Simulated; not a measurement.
# At: single-point calculation

At (Im-3m, 1 atom in the cell), computed with DFT, revPBE, plane waves, PAW, no spin polarisation.

The structure was built on a prototype by a generator; it need not be a known phase. Figures and captions count atoms from 1; the log counts them from 0 in places.

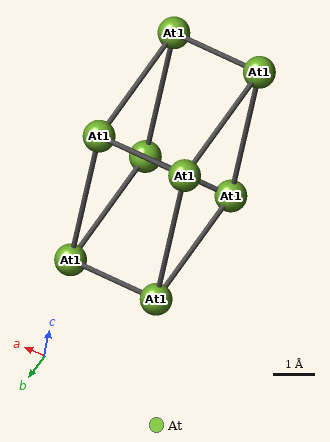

Fig. 1: The structure as given in the input (ball-and-stick view of the cell of the calculation, seen at an oblique angle; atoms are numbered from 1 in the order of the input). Near neighbours in the crystal (not all of them lie inside the picture): At has 8 At at 3.73 Å.

## Input
```yaml
crystal:
  lattice:
    - [-2.1527669248, 2.1527669248, 2.1527669248]
    - [2.1527669248, -2.1527669248, 2.1527669248]
    - [2.1527669248, 2.1527669248, -2.1527669248]
  atoms:
    - { symbol: At, position: [0.0, 0.0, 0.0] }
basis:
  ecutwfc: 600
  ecutrho_ratio: 5
  precision: f64
kpoints:
  mp_grid: { grid: [14, 14, 14] }
hamiltonian:
  xc: revpbe
scf:
  occupations: { method: gaussian, width: 0.05 }
  eigensolver: { kind: davidson }
output:
  forces: true
  stress: true
  write_density: true
  write_potential: true
  elf: true
  volumetric_format: npy
```

Machine: 2 threads of AMD EPYC (Zen 3), 32 GiB of memory available, shared host.

Launch command:
```bash
dft run input.yaml --threads 2 --pin off --max-ram 3072MiB --backend cpu --events-out ev --progress --plain --runs-dir out
```

## Output
```
Warning: basis.ecutwfc = 600 eV is below the records' recommended 620 eV, and the density's cutoff is lower with it unless basis.ecutrho_ratio is high enough to keep the records' density cutoff: compare with a run at a higher cutoff
Engine: dft, x86_64-unknown-linux-gnu
Pseudopotentials: kind: paw
Pseudopotential: At, paw, valence charge 25, recommended cutoff 620 eV (normal), At.paw
Functional definition: revPBE
  parameter kappa = 1.245
  parameter beta = 0.06672455060314922
  exchange = pbe_x(kappa = kappa, mu = beta*pi^2/3)
  correlation = pbe_c(beta = beta)
Crystal: 1 atoms, lattice volume = 39.907 Å³
Basis set: ecut = 600 eV, 1289 PW (Γ), exchange–correlation on 72×72×72 points (8 copies of the dense FFT grid, shifted against one another)
Bands: 17, of which v1, the nominal top of the filled ones, is band 13 counted from 1 (12 counted from 0)
Symmetry: 48 space group operations
Space group: Im-3m (ITA 229), of the structure as read, at distance tolerance 3.4e-5 Å
k-points: 104 of 2744
Non-local potential: At, projectors of the file, l = 0: 3, l = 1: 3, l = 2: 3, l = 3: 2
PAW form: soft (Blöchl's): semilocal exchange-correlation on the pseudo side does not see the compensation charge
PAW frozen core: At, regenerated for the run's functional, and the local potential with it (the file was generated under x = pbe(κ = 0.804, μ = 0.2195149727645171), c = pbe(β = 0.06672455060314922))
PAW one-centre angular grid: At, 590 points (default); XC on 64 Gauss nodes
Initial density: superposition of atomic densities (chi_scale 0.1, normalization cell)
Initial wavefunctions: pseudopotential atomic-orbital guess
Functional: x = revpbe(κ = 1.245, μ = 0.2195149727645171), c = pbe(β = 0.06672455060314922)
iter 1 solved again at ethr=3.92e-5 eV; its pass at ethr=1.00e-1 eV (dr2=9.79e-3 eV) is discarded
SCF iter   1: F=—  HF=-17765.991556 eV  |F-HF|=—  |Δ(HF+E_count)|=         —  Δρ=4.55e-3  dr2=9.39e-3  ethr=3.92e-5  ⟨swp⟩=7.5  Hψ=12468  notcnv=0
preconditioner: auto → Kerker (q_TF=auto, 2.524 Å⁻¹)  [metal: Δε(μ)=0.004 eV  Ē_g=13.450 eV  σ=0.050 eV  W_gap=0.05  n_scr=12 (ndim 8)  ℏωp=15.6 eV  f_vac=0.000  D(μ)=3.37/eV (n_scr^D=42)]
SCF iter   2: F=—  HF=-17765.992614 eV  |F-HF|=—  |Δ(HF+E_count)|=   1.06e-3  Δρ=3.20e-3  dr2=4.80e-3  ethr=3.75e-5  ⟨swp⟩=2.0  Hψ=3083  notcnv=0
iter 3 solved again at ethr=6.80e-7 eV; its pass at ethr=1.92e-5 eV (dr2=1.70e-4 eV) is discarded
SCF iter   3: F=—  HF=-17765.993695 eV  |F-HF|=—  |Δ(HF+E_count)|=   1.08e-3  Δρ=5.73e-4  dr2=1.70e-4  ethr=6.80e-7  ⟨swp⟩=2.0  Hψ=7002  notcnv=0
SCF iter   4: F=—  HF=-17765.993792 eV  |F-HF|=—  |Δ(HF+E_count)|=   9.72e-5  Δρ=8.40e-5  dr2=2.59e-6  ethr=6.78e-7  ⟨swp⟩=3.0  Hψ=3460  notcnv=0
SCF iter   5: F=—  HF=-17765.993799 eV  |F-HF|=—  |Δ(HF+E_count)|=   6.86e-6  Δρ=2.72e-5  dr2=3.30e-7  ethr=1.04e-8  ⟨swp⟩=3.0  Hψ=3467  notcnv=0
SCF iter   6: F=-17765.993800 eV  HF=-17765.993800 eV  |F-HF|=2.82e-8  |Δ(HF+E_count)|=   6.74e-7  Δρ=6.82e-6  dr2=1.87e-8  ethr=1.32e-9  ⟨swp⟩=3.0  Hψ=3463  notcnv=0
SCF 1 converged in 6 iterations: F = -17765.993800 eV  dr2 = 1.87e-8
  Residual-converged pass: ⟨swp⟩=7.2  Hψ=8771  notcnv=0  max |occ|·‖R‖ = 9.8e-9 eV (tolerance 1.0e-8 eV)  dr2=1.86e-8  dr2_onsite=1.95e-10  max |Δocc| = 2.1e-9
  greatest PAW one-centre occupation: 1.000 electrons in one spin orbital (limit 2), on the At atom at site 0 (counted from 0), in its partial waves of l = 0
```

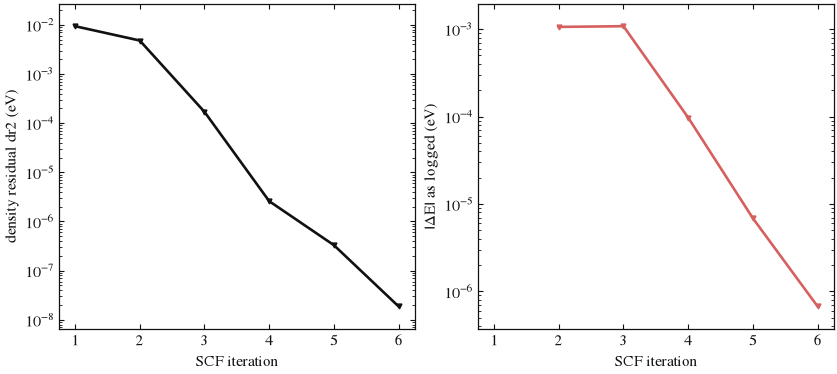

Fig. 2: Convergence of the self-consistent field: density residual dr2 and size of the energy change against the SCF iteration. The residual falls at every step.

```
SCF converged after 6 iterations
Free energy (F): -17765.993800 eV
Harris-Foulkes:  -17765.993800 eV  (|F-HF|=2.82e-8)
Internal energy: -17765.989646 eV  (E = F + TS)
E sigma→0 (E₀):  -17765.991723 eV
Entropy (-TS):   -0.004153 eV (-4.153 meV/atom)
Fermi energy:    9.444458 eV
--- Per-component energies (eV) ---
  E_band       = -1182.324815
  E_kinetic    = 873.392026
  E_local      = -7871.736953  (includes V_loc(G=0)·N_el)
  E_nonlocal   = 2007.279572
  E_hartree    = 2514.182707
  E_xc         = -258.987447
  E_vxc        = -302.743475  (∫ρ·V_xc dr)
  E_paw        = -11226.554123  (= ΣΔE_a)
  E_vpaw       = -916.886845  (= ΣTr[D̂ρ^β])
  E_aug_tail   = -0.000054  (compensation charges beyond the density's cutoff)
  E_ewald      = -3803.511460
  E_core_change = -0.053913  (= ΣΔE_core)
  E_smearing   = -0.004153  (= −TS)
  E_closure    = 0.000000  (closes the sum)
  Σ components = -17765.993800   (vs F -17765.993800, Δ=0.00e0)
--- Forces (eV/Å), atoms counted from 1 ---
  atom   1  At     0.00000000    -0.00000000     0.00000000
  max |Σ_I F_I| component: 1.00e-30 eV/Å
--- Stress (GPa, compression-positive) ---
        0.975060      -0.000000      -0.000000
       -0.000000       0.975060      -0.000000
       -0.000000      -0.000000       0.975060
  P = ⅓ Tr σ = 0.9751 GPa (9.751 kbar)
--- Band table (eV; the first three rows and the last of 104) ---
  k-point 0: bands = ["-171.8319", "-102.2076", "-102.2076", "-102.2076", "-25.2272", "-25.2272", "-25.2272", "-25.2169", "-25.2169", "-5.9396", "10.2816", "10.2816", "10.2816", "14.3007", "19.2098", "19.2098", "19.2098"]
  k-point 1: bands = ["-171.8319", "-102.2076", "-102.2076", "-102.2076", "-25.2274", "-25.2268", "-25.2261", "-25.2172", "-25.2171", "-5.8977", "9.7777", "10.1719", "10.2650", "14.7768", "18.7638", "18.7880", "19.4577"]
  k-point 2: bands = ["-171.8319", "-102.2076", "-102.2076", "-102.2076", "-25.2279", "-25.2255", "-25.2227", "-25.2177", "-25.2173", "-5.7768", "8.7215", "9.8859", "10.2178", "15.5682", "18.0945", "18.2101", "19.8353"]
  k-point 103: bands = ["-171.8319", "-102.2077", "-102.2077", "-102.2077", "-25.2287", "-25.2287", "-25.2048", "-25.2048", "-25.2048", "-4.2856", "6.7904", "6.7904", "6.7904", "13.6616", "13.6616", "23.9345", "24.0419"]
```

## File rho_z.tsv
```
# z_ang	rho[e/angstrom^3]
# format = dft-planar-average/11
# lattice	-2.152766925	2.152766925	2.152766925
# lattice	2.152766925	-2.152766925	2.152766925
# lattice	2.152766925	2.152766925	-2.152766925
# sites	1
# site	85	0.000000000	0.000000000	0.000000000
0.000000	1.961432e0
0.103575	1.901415e0
0.207150	1.733992e0
0.310725	1.491574e0
0.414300	1.214650e0
0.517875	9.417314e-1
0.621450	7.030289e-1
0.725025	5.157908e-1
0.828600	3.820763e-1
0.932175	2.918789e-1
1.035750	2.308313e-1
1.139326	1.873111e-1
1.242901	1.547032e-1
1.346476	1.297864e-1
1.450051	1.108478e-1
1.553626	9.689081e-2
1.657201	8.730776e-2
1.760776	8.170483e-2
1.864351	7.986034e-2
1.967926	8.170483e-2
2.071501	8.730776e-2
2.175076	9.689081e-2
2.278651	1.108478e-1
2.382226	1.297864e-1
2.485801	1.547032e-1
2.589376	1.873111e-1
2.692951	2.308313e-1
2.796526	2.918789e-1
2.900101	3.820763e-1
3.003676	5.157908e-1
3.107251	7.030289e-1
3.210826	9.417314e-1
3.314402	1.214650e0
3.417977	1.491574e0
3.521552	1.733992e0
3.625127	1.901415e0
```

## File v_z.tsv
```
# z_ang	v_es[eV]	v_tot[eV]
# format = dft-planar-average/11
# xc	revpbe
# density_cutoff_ev	3000
# datasets	At=:simpson_from_first_knot:soft:shift=251385
# lattice	-2.152766925	2.152766925	2.152766925
# lattice	2.152766925	-2.152766925	2.152766925
# lattice	2.152766925	2.152766925	-2.152766925
# sites	1
# site	85	0.000000000	0.000000000	0.000000000
0.000000	-1.515510e1	-2.717338e1
0.103575	-1.472259e1	-2.669225e1
0.207150	-1.342048e1	-2.524807e1
0.310725	-1.125412e1	-2.285455e1
0.414300	-8.295916e0	-1.959175e1
0.517875	-4.740878e0	-1.566036e1
0.621450	-9.495466e-1	-1.142889e1
0.725025	2.580204e0	-7.411154e0
0.828600	5.382684e0	-4.101398e0
0.932175	7.310836e0	-1.682904e0
1.035750	8.641330e0	9.478049e-2
1.139326	9.743556e0	1.596547e0
1.242901	1.066918e1	2.882529e0
1.346476	1.137959e1	3.918329e0
1.450051	1.192167e1	4.744137e0
1.553626	1.231826e1	5.371395e0
1.657201	1.259031e1	5.812228e0
1.760776	1.274776e1	6.071788e0
1.864351	1.280018e1	6.158245e0
1.967926	1.274776e1	6.071788e0
2.071501	1.259031e1	5.812228e0
2.175076	1.231826e1	5.371395e0
2.278651	1.192167e1	4.744137e0
2.382226	1.137959e1	3.918329e0
2.485801	1.066918e1	2.882529e0
2.589376	9.743556e0	1.596547e0
2.692951	8.641330e0	9.478049e-2
2.796526	7.310836e0	-1.682904e0
2.900101	5.382684e0	-4.101398e0
3.003676	2.580204e0	-7.411154e0
3.107251	-9.495466e-1	-1.142889e1
3.210826	-4.740878e0	-1.566036e1
3.314402	-8.295916e0	-1.959175e1
3.417977	-1.125412e1	-2.285455e1
3.521552	-1.342048e1	-2.524807e1
3.625127	-1.472259e1	-2.669225e1
```

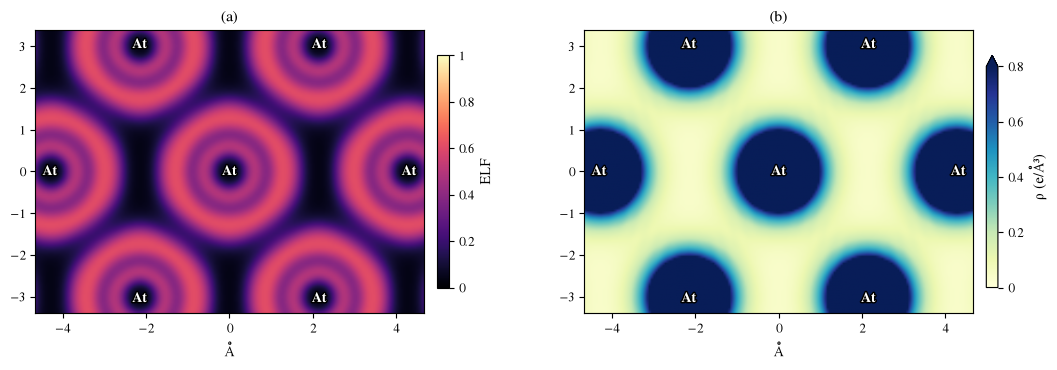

Fig. 3: (a) electron localisation function; (b) valence pseudo-density on the (110) plane of the conventional cell. The section cuts through At sites. At–At (3.73 Å): the density is about 0.11 e/Å³ at the midpoint; the ELF peaks at about 0.60 between the atoms. Away from the nuclei the density in this plane falls to 0.04 e/Å³ at its lowest. In a PAW calculation such maps are meaningful between the atoms, not at the nuclei.

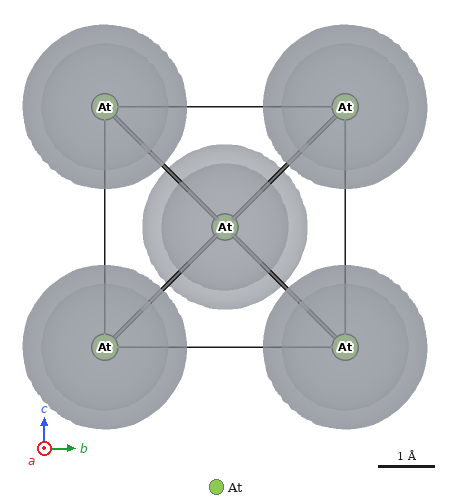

Fig. 4: Isosurface of the electron localisation function at 0.55 (grey), seen along the a axis. Only the valence region is drawn (cores and ρ < 0.01 e/Å³ removed). Sticks mark near contacts. The outline is the cell set on symmetry axes. Profiles from the grid: At–At (3.73 Å): the ELF peaks at about 0.60 between the atoms.

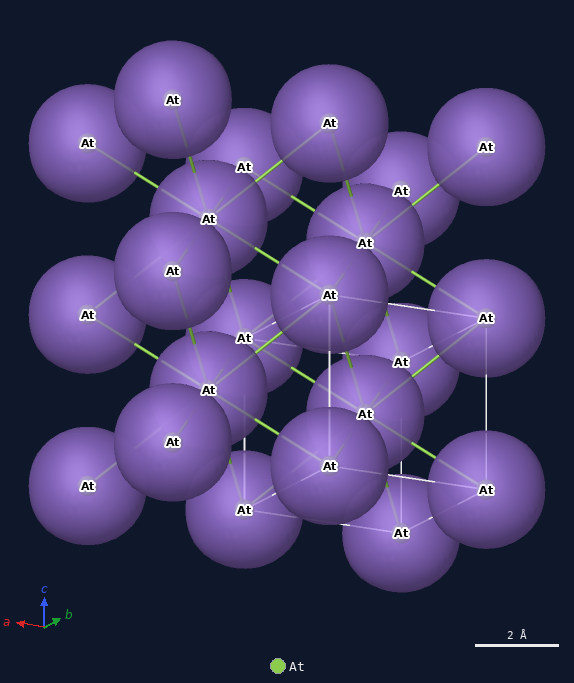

Fig. 5: Isosurface of the valence pseudo-density at 0.2 e/Å³ (purple), seen at an oblique angle. Sticks mark near contacts. The outline is the cell set on symmetry axes. At this value the density breaks into separate islands; it holds about 90 % of the electrons treated as valence. It is pinched off along the At–At (3.73 Å) contacts. On the grid the lowest density along these lines, outside the cores, is 0.11 e/Å³ (At–At, 3.73 Å).

## Summary

| quantity | value |
| --- | --- |
| outcome | converged |
| space group (tolerance 0.01 Å) | Im-3m (229) |
| electrons treated | 25 |
| free energy | −17765.9938 eV |
| Fermi energy | 9.444 eV |
| pressure | 0.98 GPa |
| largest force (length of the vector) | under 0.001 eV/Å |
| wall time | 3.9 s (CPU time 7.3 s) |
| peak memory | 0.42 GiB |

## Notes

Settings chosen away from the usual ones: scf.eigensolver.kind = "davidson", basis.precision = "f64", hamiltonian.xc = "revpbe". The program warns: the cutoff is below the recommended one. Spin–orbit coupling is left out, which matters for At.
